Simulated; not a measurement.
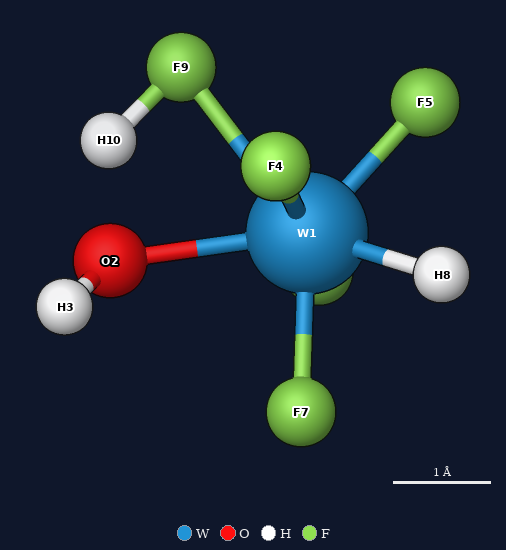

Fig. 1: The structure as given in the input (ball-and-stick view, seen at a tilt; atoms are numbered from 1 in the order of the input). Sticks mark near contacts. Bond lengths as drawn: F–H 1.10 Å, F–W 1.86 to 2.21 Å, H–O 0.97 Å, H–W 1.68 Å and O–W 2.06 Å.

**Run report: WH3OF5, molecular dynamics (part 1 of 3)**

- system: WH3OF5
- method: RKS B3LYP/def2-SVP

It belongs to a series of runs on one base structure; here: dynamics from the highest image of the converged band. Figures and captions count atoms from 1; the log counts them from 0 in places.

## The input
```yaml
crystal:
  periodic: [false, false, false]
  atoms:
    - { symbol: W, position_ang: [-0.047067, 0.168601, 0.035041] }
    - { symbol: O, position_ang: [0.131565, -0.089806, 2.066032] }
    - { symbol: H, position_ang: [0.515287, -0.869814, 2.492937] }
    - { symbol: F, position_ang: [1.790075, -0.199068, 0.100001] }
    - { symbol: F, position_ang: [0.190514, 1.504321, -1.239992] }
    - { symbol: F, position_ang: [-1.772945, 0.84224, 0.160613] }
    - { symbol: F, position_ang: [-0.83096, -1.520178, 0.219461] }
    - { symbol: H, position_ang: [0.21473, -0.664137, -1.402628] }
    - { symbol: F, position_ang: [0.65997, 1.878723, 1.238595] }
    - { symbol: H, position_ang: [0.576731, 1.102713, 2.013341] }
basis:
  gaussian: { orbitals: def2-SVP }
hamiltonian:
  xc: b3lyp
md:
  timestep: 0.5
  n_steps: 200
  ensemble: nve
  temperature: 100.0
  initial_velocities: maxwell_boltzmann
  seed: 9689
```

Launch command:
```bash
dft run input.yaml --threads 4 --pin off --max-ram 5120MiB --backend cpu --events-out ev --progress --plain --runs-dir out
```

## Output
```
Engine: dft, aarch64-unknown-linux-gnu
Functional definition: B3LYP
  parameter a0 = 0.2
  parameter ax = 0.72
  parameter ac = 0.81
  exchange = (1 - a0 - ax)*slater_x + ax*b88_x + a0*exact_x
  correlation = (1 - ac)*vwn_rpa_c + ac*lyp_c
1358 factors; integrals over basis functions are off by at most 3.8e-4 eV
mean field evaluation 1: about -17484.8338 eV, gradient 9.1e1 eV
mean field evaluation 2: about -17337.7374 eV, gradient 2.8e2 eV
mean field evaluation 4: about -17498.9048 eV, gradient 1.8e1 eV
mean field evaluation 8: about -17499.4494 eV, gradient 2.3e-1 eV
mean field evaluation 16: about -17499.5333 eV, gradient 4.7e-4 eV
mean field -17499.53332934 eV, -643.0959882434 hartree, gradient 5.2e-5 eV, S^2 0.000000; 0 other end points of the search recorded, 0 dependent functions left out
the calculation of the forces begins
reference -17499.53365475 eV, -643.0960002022 hartree; 35, 35 occupied and 96, 96 virtual orbitals, 1358 factors
md step     0: t =     0.00 fs  T =   100.0 K  F+E_penalty+E_count = -17499.53332934 eV  E_kin = 0.103408 eV  conserved = -17499.42992134 eV  (32 SCF iters)
these checks for a lower state are left out or cut short: starts, cluster_reference, orbital_swaps, neighbouring_geometries, increment
1358 factors; integrals over basis functions are off by at most 3.7e-4 eV
mean field -17499.53267882 eV, -643.0959643374 hartree, gradient 2.1e-5 eV, S^2 0.000000; 0 other end points of the search recorded, 0 dependent functions left out
the calculation of the forces begins
reference -17499.53300421 eV, -643.0959762952 hartree; 35, 35 occupied and 96, 96 virtual orbitals, 1358 factors
md step     1: t =     0.50 fs  T =    99.4 K  F+E_penalty+E_count = -17499.53267882 eV  E_kin = 0.102763 eV  conserved = -17499.42991631 eV  (34 SCF iters)
[... from here on the SCF iterations and repeated set-up lines of each step are left out, up to the last step ...]
md step     2: t =     1.00 fs  T =    97.4 K  F+E_penalty+E_count = -17499.53065693 eV  E_kin = 0.100754 eV  conserved = -17499.42990260 eV  (35 SCF iters)
md step     3: t =     1.50 fs  T =    94.4 K  F+E_penalty+E_count = -17499.52747862 eV  E_kin = 0.097595 eV  conserved = -17499.42988320 eV  (35 SCF iters)
md step     4: t =     2.00 fs  T =    90.5 K  F+E_penalty+E_count = -17499.52344964 eV  E_kin = 0.093588 eV  conserved = -17499.42986203 eV  (35 SCF iters)
md step     5: t =     2.50 fs  T =    86.1 K  F+E_penalty+E_count = -17499.51890681 eV  E_kin = 0.089065 eV  conserved = -17499.42984219 eV  (35 SCF iters)
md step     6: t =     3.00 fs  T =    81.6 K  F+E_penalty+E_count = -17499.51416649 eV  E_kin = 0.084341 eV  conserved = -17499.42982593 eV  (37 SCF iters)
md step     7: t =     3.50 fs  T =    77.1 K  F+E_penalty+E_count = -17499.50949017 eV  E_kin = 0.079676 eV  conserved = -17499.42981403 eV  (37 SCF iters)
md step     8: t =     4.00 fs  T =    72.8 K  F+E_penalty+E_count = -17499.50507100 eV  E_kin = 0.075265 eV  conserved = -17499.42980649 eV  (37 SCF iters)
md step     9: t =     4.50 fs  T =    68.9 K  F+E_penalty+E_count = -17499.50103291 eV  E_kin = 0.071230 eV  conserved = -17499.42980307 eV  (37 SCF iters)
md step    10: t =     5.00 fs  T =    65.4 K  F+E_penalty+E_count = -17499.49743383 eV  E_kin = 0.067630 eV  conserved = -17499.42980358 eV  (37 SCF iters)
md step    11: t =     5.50 fs  T =    62.3 K  F+E_penalty+E_count = -17499.49426813 eV  E_kin = 0.064460 eV  conserved = -17499.42980783 eV  (35 SCF iters)
md step    12: t =     6.00 fs  T =    59.6 K  F+E_penalty+E_count = -17499.49146955 eV  E_kin = 0.061654 eV  conserved = -17499.42981524 eV  (35 SCF iters)
md step    13: t =     6.50 fs  T =    57.1 K  F+E_penalty+E_count = -17499.48892006 eV  E_kin = 0.059096 eV  conserved = -17499.42982446 eV  (35 SCF iters)
md step    14: t =     7.00 fs  T =    54.8 K  F+E_penalty+E_count = -17499.48647052 eV  E_kin = 0.056637 eV  conserved = -17499.42983364 eV  (36 SCF iters)
md step    15: t =     7.50 fs  T =    52.3 K  F+E_penalty+E_count = -17499.48397263 eV  E_kin = 0.054133 eV  conserved = -17499.42984011 eV  (36 SCF iters)
md step    16: t =     8.00 fs  T =    49.8 K  F+E_penalty+E_count = -17499.48131992 eV  E_kin = 0.051478 eV  conserved = -17499.42984165 eV  (36 SCF iters)
md step    17: t =     8.50 fs  T =    47.0 K  F+E_penalty+E_count = -17499.47848473 eV  E_kin = 0.048648 eV  conserved = -17499.42983675 eV  (33 SCF iters)
md step    18: t =     9.00 fs  T =    44.2 K  F+E_penalty+E_count = -17499.47554078 eV  E_kin = 0.045715 eV  conserved = -17499.42982568 eV  (36 SCF iters)
md step    19: t =     9.50 fs  T =    41.4 K  F+E_penalty+E_count = -17499.47265972 eV  E_kin = 0.042849 eV  conserved = -17499.42981057 eV  (36 SCF iters)
md step    20: t =    10.00 fs  T =    39.0 K  F+E_penalty+E_count = -17499.47007935 eV  E_kin = 0.040285 eV  conserved = -17499.42979425 eV  (36 SCF iters)
md step    21: t =    10.50 fs  T =    37.0 K  F+E_penalty+E_count = -17499.46805437 eV  E_kin = 0.038274 eV  conserved = -17499.42978049 eV  (37 SCF iters)
md step    22: t =    11.00 fs  T =    35.8 K  F+E_penalty+E_count = -17499.46680149 eV  E_kin = 0.037030 eV  conserved = -17499.42977165 eV  (37 SCF iters)
md step    23: t =    11.50 fs  T =    35.5 K  F+E_penalty+E_count = -17499.46646119 eV  E_kin = 0.036693 eV  conserved = -17499.42976860 eV  (37 SCF iters)
md step    24: t =    12.00 fs  T =    36.1 K  F+E_penalty+E_count = -17499.46708344 eV  E_kin = 0.037313 eV  conserved = -17499.42977062 eV  (29 SCF iters)
md step    25: t =    12.50 fs  T =    37.6 K  F+E_penalty+E_count = -17499.46863741 eV  E_kin = 0.038861 eV  conserved = -17499.42977634 eV  (37 SCF iters)
md step    26: t =    13.00 fs  T =    39.9 K  F+E_penalty+E_count = -17499.47103265 eV  E_kin = 0.041248 eV  conserved = -17499.42978455 eV  (37 SCF iters)
md step    27: t =    13.50 fs  T =    42.9 K  F+E_penalty+E_count = -17499.47413857 eV  E_kin = 0.044344 eV  conserved = -17499.42979468 eV  (37 SCF iters)
md step    28: t =    14.00 fs  T =    46.4 K  F+E_penalty+E_count = -17499.47779352 eV  E_kin = 0.047987 eV  conserved = -17499.42980682 eV  (37 SCF iters)
md step    29: t =    14.50 fs  T =    50.3 K  F+E_penalty+E_count = -17499.48180435 eV  E_kin = 0.051983 eV  conserved = -17499.42982110 eV  (37 SCF iters)
md step    30: t =    15.00 fs  T =    54.3 K  F+E_penalty+E_count = -17499.48594488 eV  E_kin = 0.056108 eV  conserved = -17499.42983714 eV  (36 SCF iters)
md step    31: t =    15.50 fs  T =    58.1 K  F+E_penalty+E_count = -17499.48996362 eV  E_kin = 0.060110 eV  conserved = -17499.42985338 eV  (35 SCF iters)
md step    32: t =    16.00 fs  T =    61.6 K  F+E_penalty+E_count = -17499.49360822 eV  E_kin = 0.063741 eV  conserved = -17499.42986734 eV  (35 SCF iters)
md step    33: t =    16.50 fs  T =    64.6 K  F+E_penalty+E_count = -17499.49666491 eV  E_kin = 0.066789 eV  conserved = -17499.42987601 eV  (36 SCF iters)
md step    34: t =    17.00 fs  T =    66.8 K  F+E_penalty+E_count = -17499.49900432 eV  E_kin = 0.069127 eV  conserved = -17499.42987699 eV  (36 SCF iters)
md step    35: t =    17.50 fs  T =    68.4 K  F+E_penalty+E_count = -17499.50061709 eV  E_kin = 0.070747 eV  conserved = -17499.42986970 eV  (36 SCF iters)
md step    36: t =    18.00 fs  T =    69.4 K  F+E_penalty+E_count = -17499.50162319 eV  E_kin = 0.071767 eV  conserved = -17499.42985570 eV  (33 SCF iters)
md step    37: t =    18.50 fs  T =    70.0 K  F+E_penalty+E_count = -17499.50224614 eV  E_kin = 0.072407 eV  conserved = -17499.42983879 eV  (36 SCF iters)
md step    38: t =    19.00 fs  T =    70.5 K  F+E_penalty+E_count = -17499.50275464 eV  E_kin = 0.072931 eV  conserved = -17499.42982381 eV  (37 SCF iters)
md step    39: t =    19.50 fs  T =    71.1 K  F+E_penalty+E_count = -17499.50338835 eV  E_kin = 0.073574 eV  conserved = -17499.42981469 eV  (37 SCF iters)
md step    40: t =    20.00 fs  T =    72.0 K  F+E_penalty+E_count = -17499.50429306 eV  E_kin = 0.074479 eV  conserved = -17499.42981391 eV  (37 SCF iters)
md step    41: t =    20.50 fs  T =    73.2 K  F+E_penalty+E_count = -17499.50548442 eV  E_kin = 0.075663 eV  conserved = -17499.42982121 eV  (37 SCF iters)
md step    42: t =    21.00 fs  T =    74.5 K  F+E_penalty+E_count = -17499.50685153 eV  E_kin = 0.077017 eV  conserved = -17499.42983414 eV  (37 SCF iters)
md step    43: t =    21.50 fs  T =    75.8 K  F+E_penalty+E_count = -17499.50819407 eV  E_kin = 0.078345 eV  conserved = -17499.42984940 eV  (37 SCF iters)
md step    44: t =    22.00 fs  T =    76.8 K  F+E_penalty+E_count = -17499.50927507 eV  E_kin = 0.079412 eV  conserved = -17499.42986348 eV  (36 SCF iters)
md step    45: t =    22.50 fs  T =    77.4 K  F+E_penalty+E_count = -17499.50987343 eV  E_kin = 0.079999 eV  conserved = -17499.42987421 eV  (36 SCF iters)
md step    46: t =    23.00 fs  T =    77.3 K  F+E_penalty+E_count = -17499.50982028 eV  E_kin = 0.079940 eV  conserved = -17499.42988033 eV  (36 SCF iters)
md step    47: t =    23.50 fs  T =    76.5 K  F+E_penalty+E_count = -17499.50901846 eV  E_kin = 0.079137 eV  conserved = -17499.42988143 eV  (35 SCF iters)
md step    48: t =    24.00 fs  T =    75.0 K  F+E_penalty+E_count = -17499.50744821 eV  E_kin = 0.077570 eV  conserved = -17499.42987779 eV  (35 SCF iters)
md step    49: t =    24.50 fs  T =    72.8 K  F+E_penalty+E_count = -17499.50516567 eV  E_kin = 0.075296 eV  conserved = -17499.42986946 eV  (35 SCF iters)
md step    50: t =    25.00 fs  T =    70.1 K  F+E_penalty+E_count = -17499.50230162 eV  E_kin = 0.072445 eV  conserved = -17499.42985649 eV  (35 SCF iters)
md step    51: t =    25.50 fs  T =    66.9 K  F+E_penalty+E_count = -17499.49906015 eV  E_kin = 0.069221 eV  conserved = -17499.42983940 eV  (35 SCF iters)
md step    52: t =    26.00 fs  T =    63.7 K  F+E_penalty+E_count = -17499.49571227 eV  E_kin = 0.065893 eV  conserved = -17499.42981910 eV  (35 SCF iters)
md step    53: t =    26.50 fs  T =    60.7 K  F+E_penalty+E_count = -17499.49257868 eV  E_kin = 0.062781 eV  conserved = -17499.42979791 eV  (36 SCF iters)
md step    54: t =    27.00 fs  T =    58.2 K  F+E_penalty+E_count = -17499.48999413 eV  E_kin = 0.060215 eV  conserved = -17499.42977920 eV  (36 SCF iters)
md step    55: t =    27.50 fs  T =    56.6 K  F+E_penalty+E_count = -17499.48825542 eV  E_kin = 0.058489 eV  conserved = -17499.42976629 eV  (35 SCF iters)
md step    56: t =    28.00 fs  T =    55.9 K  F+E_penalty+E_count = -17499.48756514 eV  E_kin = 0.057803 eV  conserved = -17499.42976227 eV  (36 SCF iters)
md step    57: t =    28.50 fs  T =    56.3 K  F+E_penalty+E_count = -17499.48798541 eV  E_kin = 0.058217 eV  conserved = -17499.42976818 eV  (36 SCF iters)
md step    58: t =    29.00 fs  T =    57.7 K  F+E_penalty+E_count = -17499.48942093 eV  E_kin = 0.059638 eV  conserved = -17499.42978327 eV  (36 SCF iters)
md step    59: t =    29.50 fs  T =    59.8 K  F+E_penalty+E_count = -17499.49163574 eV  E_kin = 0.061831 eV  conserved = -17499.42980455 eV  (35 SCF iters)
md step    60: t =    30.00 fs  T =    62.3 K  F+E_penalty+E_count = -17499.49430127 eV  E_kin = 0.064474 eV  conserved = -17499.42982761 eV  (35 SCF iters)
md step    61: t =    30.50 fs  T =    65.0 K  F+E_penalty+E_count = -17499.49706218 eV  E_kin = 0.067214 eV  conserved = -17499.42984855 eV  (35 SCF iters)
md step    62: t =    31.00 fs  T =    67.4 K  F+E_penalty+E_count = -17499.49960160 eV  E_kin = 0.069738 eV  conserved = -17499.42986387 eV  (35 SCF iters)
md step    63: t =    31.50 fs  T =    69.5 K  F+E_penalty+E_count = -17499.50169716 eV  E_kin = 0.071826 eV  conserved = -17499.42987097 eV  (35 SCF iters)
md step    64: t =    32.00 fs  T =    71.0 K  F+E_penalty+E_count = -17499.50326069 eV  E_kin = 0.073392 eV  conserved = -17499.42986832 eV  (35 SCF iters)
md step    65: t =    32.50 fs  T =    72.0 K  F+E_penalty+E_count = -17499.50435840 eV  E_kin = 0.074502 eV  conserved = -17499.42985599 eV  (35 SCF iters)
md step    66: t =    33.00 fs  T =    72.9 K  F+E_penalty+E_count = -17499.50520605 eV  E_kin = 0.075370 eV  conserved = -17499.42983603 eV  (35 SCF iters)
md step    67: t =    33.50 fs  T =    73.8 K  F+E_penalty+E_count = -17499.50613323 eV  E_kin = 0.076321 eV  conserved = -17499.42981273 eV  (36 SCF iters)
md step    68: t =    34.00 fs  T =    75.2 K  F+E_penalty+E_count = -17499.50751417 eV  E_kin = 0.077722 eV  conserved = -17499.42979212 eV  (36 SCF iters)
md step    69: t =    34.50 fs  T =    77.3 K  F+E_penalty+E_count = -17499.50967376 eV  E_kin = 0.079893 eV  conserved = -17499.42978041 eV  (37 SCF iters)
md step    70: t =    35.00 fs  T =    80.3 K  F+E_penalty+E_count = -17499.51279264 eV  E_kin = 0.083011 eV  conserved = -17499.42978187 eV  (37 SCF iters)
md step    71: t =    35.50 fs  T =    84.2 K  F+E_penalty+E_count = -17499.51684253 eV  E_kin = 0.087045 eV  conserved = -17499.42979726 eV  (37 SCF iters)
md step    72: t =    36.00 fs  T =    88.7 K  F+E_penalty+E_count = -17499.52157739 eV  E_kin = 0.091754 eV  conserved = -17499.42982343 eV  (37 SCF iters)
md step    73: t =    36.50 fs  T =    93.5 K  F+E_penalty+E_count = -17499.52658607 eV  E_kin = 0.096733 eV  conserved = -17499.42985336 eV  (36 SCF iters)
md step    74: t =    37.00 fs  T =    98.2 K  F+E_penalty+E_count = -17499.53139456 eV  E_kin = 0.101515 eV  conserved = -17499.42987997 eV  (35 SCF iters)
md step    75: t =    37.50 fs  T =   102.2 K  F+E_penalty+E_count = -17499.53558152 eV  E_kin = 0.105685 eV  conserved = -17499.42989694 eV  (35 SCF iters)
md step    76: t =    38.00 fs  T =   105.4 K  F+E_penalty+E_count = -17499.53887901 eV  E_kin = 0.108979 eV  conserved = -17499.42990042 eV  (36 SCF iters)
md step    77: t =    38.50 fs  T =   107.7 K  F+E_penalty+E_count = -17499.54123130 eV  E_kin = 0.111341 eV  conserved = -17499.42989026 eV  (36 SCF iters)
md step    78: t =    39.00 fs  T =   109.2 K  F+E_penalty+E_count = -17499.54279746 eV  E_kin = 0.112928 eV  conserved = -17499.42986985 eV  (36 SCF iters)
md step    79: t =    39.50 fs  T =   110.3 K  F+E_penalty+E_count = -17499.54389798 eV  E_kin = 0.114053 eV  conserved = -17499.42984526 eV  (36 SCF iters)
md step    80: t =    40.00 fs  T =   111.3 K  F+E_penalty+E_count = -17499.54491900 eV  E_kin = 0.115095 eV  conserved = -17499.42982379 eV  (36 SCF iters)
md step    81: t =    40.50 fs  T =   112.6 K  F+E_penalty+E_count = -17499.54619839 eV  E_kin = 0.116387 eV  conserved = -17499.42981170 eV  (36 SCF iters)
md step    82: t =    41.00 fs  T =   114.2 K  F+E_penalty+E_count = -17499.54792648 eV  E_kin = 0.118114 eV  conserved = -17499.42981264 eV  (36 SCF iters)
md step    83: t =    41.50 fs  T =   116.3 K  F+E_penalty+E_count = -17499.55009186 eV  E_kin = 0.120266 eV  conserved = -17499.42982595 eV  (36 SCF iters)
md step    84: t =    42.00 fs  T =   118.6 K  F+E_penalty+E_count = -17499.55249609 eV  E_kin = 0.122650 eV  conserved = -17499.42984571 eV  (37 SCF iters)
md step    85: t =    42.50 fs  T =   120.9 K  F+E_penalty+E_count = -17499.55484451 eV  E_kin = 0.124982 eV  conserved = -17499.42986274 eV  (36 SCF iters)
md step    86: t =    43.00 fs  T =   122.8 K  F+E_penalty+E_count = -17499.55689022 eV  E_kin = 0.127023 eV  conserved = -17499.42986751 eV  (36 SCF iters)
md step    87: t =    43.50 fs  T =   124.5 K  F+E_penalty+E_count = -17499.55858163 eV  E_kin = 0.128727 eV  conserved = -17499.42985437 eV  (36 SCF iters)
md step    88: t =    44.00 fs  T =   126.0 K  F+E_penalty+E_count = -17499.56014325 eV  E_kin = 0.130317 eV  conserved = -17499.42982584 eV  (35 SCF iters)
```

Run time: a run of the B3LYP/def2-SVP dynamics calculation behind this (10 atoms in its input) needed 16 min of wall time on 4 threads of Arm Neoverse N1, with a peak memory of 0.36 GiB. The host was shared, and the program was a development build.
